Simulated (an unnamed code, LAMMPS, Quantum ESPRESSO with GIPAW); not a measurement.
# Si4Al6Ca4O21: 27Al MQMAS, from peak positions to sites

The model is an aluminosilicate glass of 35 atoms, Si4Al6Ca4O21, relaxed by DFT; shifts by GIPAW (PBE, against aqueous Al3+), field gradients by PAW. The triple-quantum MAS spectrum is simulated at 11.7 T (129.9 MHz, spin 5/2), sheared, with both axes in ppm so that δ_F1 = δ_iso − (10/17) δ_QIS and the centre of gravity δ_F2 = δ_iso + δ_QIS.

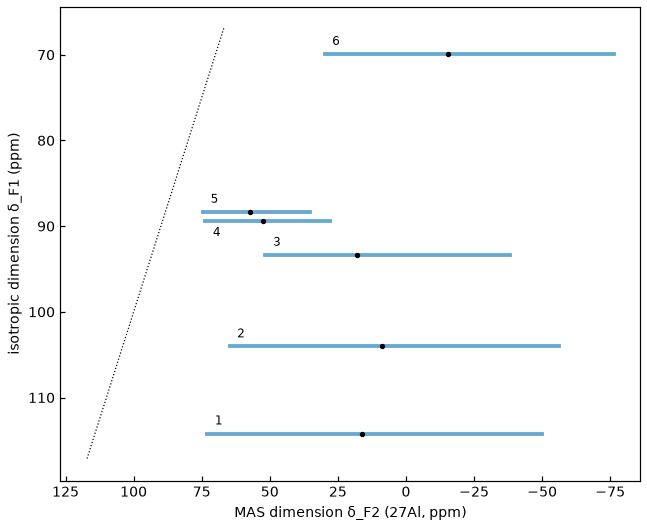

Each bar is the ridge of one atom, or of like atoms, drawn over its width; the dot is its centre of gravity, and the dotted line is δ_F1 = δ_F2.

```
ridge  atoms  δ_F1 (ppm)  δ_F2 (ppm)
    1      1      114.20       16.07
    2      1      104.03        8.73
    3      1       93.35       17.97
    4      1       89.35       52.35
    5      1       88.34       57.12
    6      1       69.91      -15.29
```

**Question.** Find δ_iso and P_Q for each ridge.

δ_iso = (17 δ_F1 + 10 δ_F2) / 27 and δ_QIS = (17/27)(δ_F2 − δ_F1) = −6000 (P_Q/ν0)² ppm, with P_Q = |C_Q| (1 + η²/3)^½.

```
ridge  δ_iso (ppm)  P_Q (MHz)  surroundings in the model  mean bond (Å)  bridge angle (°)
    1         77.9      13.18                      Al[4]          1.795               122
    2         68.7      12.99                      Al[4]          1.770               127
    3         65.4      11.55                      Al[4]          1.805               136
    4         75.6       8.09                      Al[4]          1.749               133
    5         76.8       7.44                      Al[4]          1.793               129
    6         38.4      12.28                      Al[5]          1.906               125
```

The last columns come from the model and can't be read from the spectrum alone. Sites with P_Q over about 8 MHz are hard to excite and would be weak in a measured spectrum. By surroundings the 27Al shifts are Al[4]: 65.4 to 77.9; Al[5]: 38.4 ppm. A cell this small, quenched at 100 K/ps, samples local units but gives no reliable shares of them. Strain and the lack of motion tend to raise the couplings of tetrahedral and modifier sites above measured ones. Non-bridging oxygen on aluminium is rare in real glasses unless modifiers are in large excess, and a fast quench makes more of it. In tests on four oxide crystals this set-up gave field gradients 4 to 9 % above those of a second PAW code at oxygen, and 6 % below at Al in corundum. The k mesh (2×2×2, shifted) is coarse and was not converged for this cell. The reference line of 27Al has a scatter of 4.0 ppm.

Measured cost of this study's runs, whether or not they are used above (PBE, Ca4Al6Si4O21, 35 atoms, k-mesh 2×2×2), on shared hosts:

| program | run | cutoff | hardware | wall time |
| --- | --- | --- | --- | --- |
| unnamed code | SCF and fields at the nuclei | 420 eV | 4 threads of Arm Neoverse V1 | 22 s |

Each time is that of one step. Some steps read the files of earlier runs, which need not all be listed here.

[Logs are printed without paths, hosts, clocks, repeated set-up lines and the standing remarks that a program may print on its own settings, such as how far it seeks lower states.]

[Hosts, paths, dates, database ids (printed as entryN), source tags and the programs' standing remarks are cut or masked in the printed files.]

[Where a shifted k mesh is named, it is that of the shielding runs; field gradients and relaxations by the unnamed code can have run on the unshifted mesh.]

[This study's Quantum ESPRESSO runs used a patched development version (8.0dev).]
